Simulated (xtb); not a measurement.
# A workflow on C4H5FO (SMILES OC(F)C1C=C1)

Wanted: an optimisation with harmonic vibrations (singlet C4H5FO, GFN2-xTB), then an optimisation with harmonic vibrations (singlet C4H4FO−, GFN2-xTB), then an optimisation with harmonic vibrations (singlet C4H4FO−, GFN2-xTB), then an optimisation with harmonic vibrations (singlet C4H4FO−, GFN2-xTB), then an optimisation with harmonic vibrations (singlet C4H4FO−, GFN2-xTB) of C4H5FO and its partners. 

The results are computed with xtb 6.7.1.

## 1. The system as given

C4H5FO: 11 atoms, total charge 0, spin state singlet. As SMILES, `OC(F)C1C=C1`. Geometry: a rough force-field guess. This is one conformer, not always the lowest. The run starts from this shape.

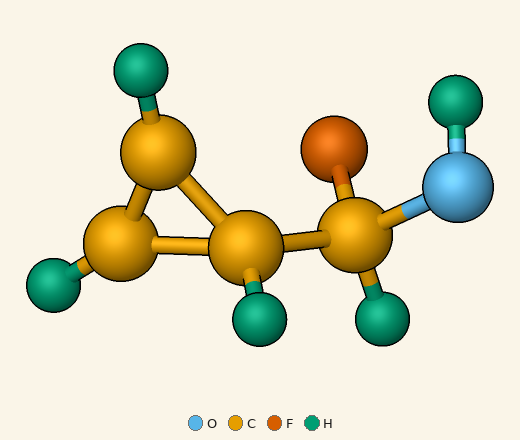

The structure, seen from a chosen angle (oxygen blue, carbon amber, fluorine orange, hydrogen teal).

## 2. An optimisation with harmonic vibrations at GFN2-xTB (run 1)

Contents of .CHRG:

```
0
```

Contents of .UHF:

```
0
```

Contents of struc.tmol:

```
$coord
      2.216648744186     -3.021294128052      1.320351643276  o
     -0.272120561946     -1.835302012237      0.872486551740  c
     -1.122875263253     -2.798306445346     -1.388381783763  f
      0.141918431959      0.982846557418      0.738693942116  c
      0.598287291057      2.251608677492     -1.588125835135  c
     -1.698296868201      2.535445541410     -0.694663323412  c
      2.613869175582     -3.578763334816     -0.358103100617  h
     -1.501198433403     -2.383133615766      2.350063408585  h
      0.741528531303      1.791082420920      2.558500200131  h
      1.968527704023      2.683600069581     -2.915280492460  h
     -3.562889635369      3.264501880291     -0.856612852293  h
$end
```

Started as:

```
$ xtb struc.tmol --ohess --parallel 1 > run.log
```

Output:

```text
* xtb version 6.7.1
[...]
          :  # basis functions                  29          :
[...]
          :  # electrons                        34          :
[...]
          :  Hamiltonian                  GFN2-xTB          :
[...]
          :  net charge                          0          :
          :  unpaired electrons                  0          :
[...]
   *** convergence criteria satisfied after 11 iterations ***
[...]
   *** GEOMETRY OPTIMIZATION CONVERGED AFTER 15 ITERATIONS ***
[...]
   *** convergence criteria satisfied after 3 iterations ***
[...]
         ::                     SUMMARY                     ::
         :::::::::::::::::::::::::::::::::::::::::::::::::::::
         :: total energy             -19.810937489702 Eh    ::
         :: gradient norm              0.000570115875 Eh/a0 ::
         :: HOMO-LUMO gap              4.860028008815 eV    ::
         ::.................................................::
         :: SCC energy               -20.025221324692 Eh    ::
         :: -> isotropic ES            0.040241852632 Eh    ::
         :: -> anisotropic ES         -0.001148130030 Eh    ::
         :: -> anisotropic XC          0.001414608002 Eh    ::
         :: -> dispersion             -0.005662346256 Eh    ::
         :: repulsion energy           0.214283834990 Eh    ::
         :: add. restraining           0.000000000000 Eh    ::
         :: total charge              -0.000000000000 e     ::
         :::::::::::::::::::::::::::::::::::::::::::::::::::::
[...]
        17        2.0000           -0.4092385             -11.1359 (HOMO)
        18                         -0.2306357              -6.2759 (LUMO)
[...]
     #   Z          covCN         q      C6AA      α(0)
     1   8 o        1.658    -0.422    21.286     6.228
     2   6 c        3.535     0.266    17.488     6.139
     3   9 f        0.784    -0.276    12.049     4.100
     4   6 c        3.856    -0.047    21.368     6.574
     5   6 c        2.885    -0.028    28.710     8.784
     6   6 c        2.885    -0.021    28.529     8.757
     7   1 h        0.805     0.312     0.685     1.300
     8   1 h        0.924     0.055     2.264     2.353
     9   1 h        0.925     0.028     2.619     2.531
    10   1 h        0.927     0.064     2.153     2.295
    11   1 h        0.927     0.070     2.084     2.257
[...]
molecular dipole:
                 x           y           z       tot (Debye)
 q only:        0.334       0.877       0.003
   full:        0.374       1.010      -0.065       2.742
molecular quadrupole (traceless):
[...]
 projected vibrational frequencies (cm⁻¹)
eigval :       -0.00    -0.00     0.00     0.00     0.00     0.00
eigval :       32.73   210.59   234.63   372.16   471.69   514.63
eigval :      648.11   678.24   760.42   849.09   883.25   932.85
eigval :      950.11   985.11  1023.45  1108.09  1201.43  1213.10
eigval :     1267.36  1319.94  1336.08  1769.88  2926.35  2990.06
eigval :     3235.40  3263.55  3499.87
 reduced masses (amu)
   1: 11.65   2: 13.61   3: 15.07   4: 13.97   5: 13.48   6: 12.26   7: 11.14   8: 14.25
[...]
          | TOTAL ENERGY              -19.810937489703 Eh   |
          | TOTAL ENTHALPY            -19.724710044277 Eh   |
          | TOTAL FREE ENERGY         -19.761772970038 Eh   |
          | GRADIENT NORM               0.000570221523 Eh/α |
[...]
```

Standard error:

```text
normal termination of xtb
```

It also wrote vibspectrum:

```text
$vibrational spectrum
#  mode     symmetry     wave number   IR intensity    selection rules
#                         cm**(-1)      (km*mol⁻¹)        IR
     1                      -0.00         0.00000          -
     2                      -0.00         0.00000          -
     3                       0.00         0.00000          -
     4                       0.00         0.00000          -
     5                       0.00         0.00000          -
     6                       0.00         0.00000          -
     7        a             32.73         0.20329         YES
     8        a            210.59         2.35098         YES
     9        a            234.63         4.50372         YES
    10        a            372.16       116.59382         YES
    11        a            471.69        58.65818         YES
    12        a            514.63        35.43705         YES
    13        a            648.11        15.70065         YES
    14        a            678.24         1.11889         YES
    15        a            760.42        55.57974         YES
    16        a            849.09        31.57993         YES
    17        a            883.25         3.94920         YES
    18        a            932.85        10.47762         YES
    19        a            950.11         5.32329         YES
    20        a            985.11        86.75289         YES
    21        a           1023.45        61.80649         YES
    22        a           1108.09       143.51236         YES
    23        a           1201.43        11.52935         YES
    24        a           1213.10        18.00053         YES
    25        a           1267.36        14.25483         YES
    26        a           1319.94        15.62694         YES
    27        a           1336.08       113.97624         YES
    28        a           1769.88         6.36620         YES
    29        a           2926.35        33.19255         YES
    30        a           2990.06        55.82683         YES
    31        a           3235.40         2.20328         YES
    32        a           3263.55         2.71005         YES
    33        a           3499.87        13.05658         YES
$end
```

It took 0.24 s on 1 thread of Intel Xeon 6975P-C (Granite Rapids), shared host.

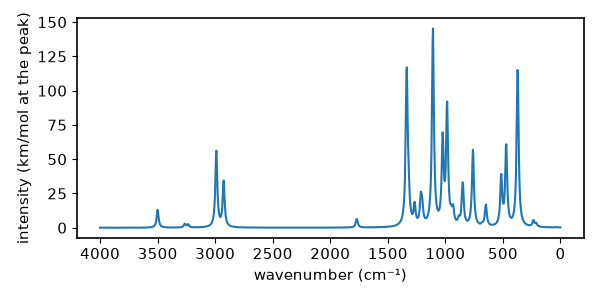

Harmonic infrared spectrum, unscaled, lines broadened by 10 cm⁻¹.

## 3. C4H4FO−: an optimisation with harmonic vibrations at GFN2-xTB (run 2)

Contents of .CHRG:

```
-1
```

.UHF is that of step 2.

Contents of mol.coord:

```
$coord
      2.216648744186     -3.021294128052      1.320351643276  o
     -0.272120561946     -1.835302012237      0.872486551740  c
     -1.122875263253     -2.798306445346     -1.388381783763  f
      0.141918431959      0.982846557418      0.738693942116  c
      0.598287291057      2.251608677492     -1.588125835135  c
     -1.698296868201      2.535445541410     -0.694663323412  c
      2.613869175582     -3.578763334816     -0.358103100617  h
     -1.501198433403     -2.383133615766      2.350063408585  h
      0.741528531303      1.791082420920      2.558500200131  h
     -3.562889635369      3.264501880291     -0.856612852293  h
$end
```

Started as:

```
$ xtb mol.coord --ohess --gfn 2 | tee out.txt
```

Output:

```text
* xtb version 6.7.1
[...]
          :  # basis functions                  28          :
[...]
          :  # electrons                        34          :
[...]
          :  Hamiltonian                  GFN2-xTB          :
[...]
          :  net charge                         -1          :
          :  unpaired electrons                  0          :
[...]
   *** convergence criteria satisfied after 12 iterations ***
[...]
   *** GEOMETRY OPTIMIZATION CONVERGED AFTER 31 ITERATIONS ***
[...]
   *** convergence criteria satisfied after 3 iterations ***
[...]
         ::                     SUMMARY                     ::
         :::::::::::::::::::::::::::::::::::::::::::::::::::::
         :: total energy             -19.454813816099 Eh    ::
         :: gradient norm              0.000843143305 Eh/a0 ::
         :: HOMO-LUMO gap              4.339219839720 eV    ::
         ::.................................................::
         :: SCC energy               -19.622052997537 Eh    ::
         :: -> isotropic ES            0.156786261872 Eh    ::
         :: -> anisotropic ES         -0.003393194434 Eh    ::
         :: -> anisotropic XC         -0.001182642016 Eh    ::
         :: -> dispersion             -0.006507746666 Eh    ::
         :: repulsion energy           0.167239181438 Eh    ::
         :: add. restraining           0.000000000000 Eh    ::
         :: total charge              -1.000000000000 e     ::
         :::::::::::::::::::::::::::::::::::::::::::::::::::::
[...]
        17        2.0000           -0.1287487              -3.5034 (HOMO)
        18                          0.0307148               0.8358 (LUMO)
[...]
     #   Z          covCN         q      C6AA      α(0)
     1   8 o        1.648    -0.479    22.446     6.395
     2   6 c        3.533     0.271    17.427     6.132
     3   9 f        0.776    -0.360    13.027     4.263
     4   6 c        3.845    -0.083    22.047     6.679
     5   6 c        1.956    -0.368    42.858    10.572
     6   6 c        2.887    -0.071    29.775     8.946
     7   1 h        0.804     0.306     0.702     1.317
     8   1 h        0.923    -0.034     3.724     3.018
     9   1 h        0.924    -0.091     5.241     3.580
    10   1 h        0.926    -0.092     5.292     3.597
[...]
molecular dipole:
                 x           y           z       tot (Debye)
 q only:        0.555       0.292       0.062
   full:       -0.178       0.261       0.360       1.217
molecular quadrupole (traceless):
[...]
 projected vibrational frequencies (cm⁻¹)
eigval :       -0.00    -0.00    -0.00    -0.00     0.00     0.00
eigval :       88.74   206.80   253.89   430.88   462.05   627.15
eigval :      665.64   716.83   774.20   799.49   879.45   906.72
eigval :      977.60  1103.25  1124.38  1209.44  1269.11  1311.70
eigval :     1388.36  1636.76  2426.24  2820.89  2844.61  3007.81
 reduced masses (amu)
   1: 11.74   2: 15.05   3: 12.86   4: 13.87   5: 13.57   6: 15.07   7: 12.32   8: 11.97
   9: 12.12  10: 13.33  11: 16.39  12:  7.41  13:  4.69  14:  9.01  15:  9.98  16:  9.66
[...]
          | TOTAL ENERGY              -19.454813816110 Eh   |
          | TOTAL ENTHALPY            -19.384289029970 Eh   |
          | TOTAL FREE ENERGY         -19.420641498488 Eh   |
          | GRADIENT NORM               0.000842955806 Eh/α |
[...]
```

Standard error:

```text
normal termination of xtb
```

It also wrote vibspectrum:

```text
$vibrational spectrum
#  mode     symmetry     wave number   IR intensity    selection rules
#                         cm**(-1)      (km*mol⁻¹)        IR
     1                      -0.00         0.00000          -
     2                      -0.00         0.00000          -
     3                      -0.00         0.00000          -
     4                      -0.00         0.00000          -
     5                       0.00         0.00000          -
     6                       0.00         0.00000          -
     7        a             88.74        16.64004         YES
     8        a            206.80        66.78687         YES
     9        a            253.89        15.84758         YES
    10        a            430.88         6.60031         YES
    11        a            462.05        22.68316         YES
    12        a            627.15        48.34516         YES
    13        a            665.64         2.72200         YES
    14        a            716.83       143.19109         YES
    15        a            774.20       204.71143         YES
    16        a            799.49        13.25501         YES
    17        a            879.45         9.55032         YES
    18        a            906.72        49.00229         YES
    19        a            977.60         2.11754         YES
    20        a           1103.25         1.80622         YES
    21        a           1124.38        99.42387         YES
    22        a           1209.44        52.86185         YES
    23        a           1269.11         2.85282         YES
    24        a           1311.70        30.76524         YES
    25        a           1388.36       378.57631         YES
    26        a           1636.76        15.45089         YES
    27        a           2426.24       656.67163         YES
    28        a           2820.89        67.62956         YES
    29        a           2844.61       381.34564         YES
    30        a           3007.81       261.35064         YES
$end
```

Run time: 0.26 s. Hardware: 1 thread of Intel Xeon 6975P-C (Granite Rapids), shared host.

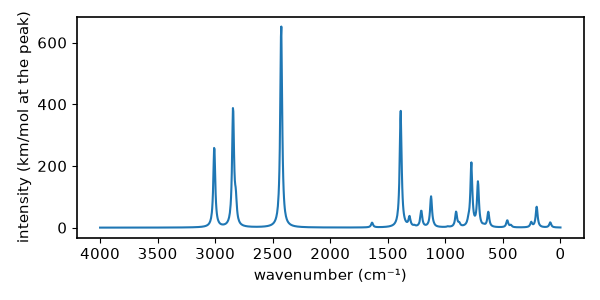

Harmonic infrared spectrum, unscaled, lines broadened by 10 cm⁻¹.

## 4. C4H4FO−: an optimisation with harmonic vibrations at GFN2-xTB (run 3)

.CHRG is that of step 3.

.UHF is that of step 3.

Contents of coord:

```
$coord
      2.216648744186     -3.021294128052      1.320351643276  o
     -0.272120561946     -1.835302012237      0.872486551740  c
     -1.122875263253     -2.798306445346     -1.388381783763  f
      0.141918431959      0.982846557418      0.738693942116  c
      0.598287291057      2.251608677492     -1.588125835135  c
     -1.698296868201      2.535445541410     -0.694663323412  c
     -1.501198433403     -2.383133615766      2.350063408585  h
      0.741528531303      1.791082420920      2.558500200131  h
      1.968527704023      2.683600069581     -2.915280492460  h
     -3.562889635369      3.264501880291     -0.856612852293  h
$end
```

Started as:

```
$ xtb coord --ohess --gfn 2 > run.log 2> xtb.err
```

Output:

```text
* xtb version 6.7.1
[...]
          :  # basis functions                  28          :
[...]
          :  # electrons                        34          :
[...]
          :  Hamiltonian                  GFN2-xTB          :
[...]
          :  net charge                         -1          :
          :  unpaired electrons                  0          :
[...]
   *** convergence criteria satisfied after 13 iterations ***
[...]
   *** GEOMETRY OPTIMIZATION CONVERGED AFTER 13 ITERATIONS ***
[...]
   *** convergence criteria satisfied after 3 iterations ***
[...]
         ::                     SUMMARY                     ::
         :::::::::::::::::::::::::::::::::::::::::::::::::::::
         :: total energy             -19.495378406123 Eh    ::
         :: gradient norm              0.000443315485 Eh/a0 ::
         :: HOMO-LUMO gap              2.518979268430 eV    ::
         ::.................................................::
         :: SCC energy               -19.698926312759 Eh    ::
         :: -> isotropic ES            0.202500495817 Eh    ::
         :: -> anisotropic ES          0.001347478621 Eh    ::
         :: -> anisotropic XC          0.003662362085 Eh    ::
         :: -> dispersion             -0.006235500787 Eh    ::
         :: repulsion energy           0.203547906636 Eh    ::
         :: add. restraining           0.000000000000 Eh    ::
         :: total charge              -1.000000000000 e     ::
         :::::::::::::::::::::::::::::::::::::::::::::::::::::
[...]
        17        2.0000           -0.1490011              -4.0545 (HOMO)
        18                         -0.0564301              -1.5355 (LUMO)
[...]
     #   Z          covCN         q      C6AA      α(0)
     1   8 o        0.856    -0.607    26.286     6.874
     2   6 c        3.421     0.295    18.594     6.602
     3   9 f        0.675    -0.518    15.128     4.592
     4   6 c        3.853    -0.023    20.945     6.509
     5   6 c        2.885    -0.032    28.784     8.796
     6   6 c        2.885    -0.035    28.880     8.810
     7   1 h        0.916    -0.082     4.985     3.492
     8   1 h        0.924    -0.035     3.745     3.026
     9   1 h        0.927     0.020     2.739     2.588
    10   1 h        0.927     0.018     2.766     2.601
[...]
molecular dipole:
                 x           y           z       tot (Debye)
 q only:       -0.251       2.715       0.120
   full:       -0.476       2.955       0.153       7.617
molecular quadrupole (traceless):
[...]
 projected vibrational frequencies (cm⁻¹)
eigval :       -0.00    -0.00    -0.00     0.00     0.00     0.00
eigval :      -14.93   191.07   232.92   325.19   443.00   522.52
eigval :      654.50   677.82   744.42   835.95   872.68   934.17
eigval :      940.65  1041.78  1171.89  1225.40  1338.89  1362.84
eigval :     1549.83  1764.26  2408.30  2842.82  3184.63  3209.12
 reduced masses (amu)
   1: 12.53   2: 12.51   3: 14.50   4: 13.13   5: 15.09   6: 14.01   7: 11.27   8: 14.33
   9: 11.00  10: 17.15  11: 13.25  12: 11.87  13:  4.56  14:  7.61  15:  7.13  16:  8.57
[...]
          | TOTAL ENERGY              -19.495378406135 Eh   |
          | TOTAL ENTHALPY            -19.423172054741 Eh   |
          | TOTAL FREE ENERGY         -19.460642107674 Eh   |
          | GRADIENT NORM               0.000443253193 Eh/α |
[...]
```

Standard error:

```text
normal termination of xtb
```

Wall time 0.21 s (1 thread of Intel Xeon 6975P-C (Granite Rapids), shared host).

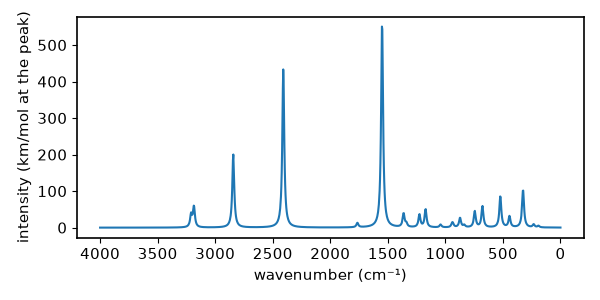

Harmonic infrared spectrum, unscaled, lines broadened by 10 cm⁻¹.

[end of part 1 of 2]
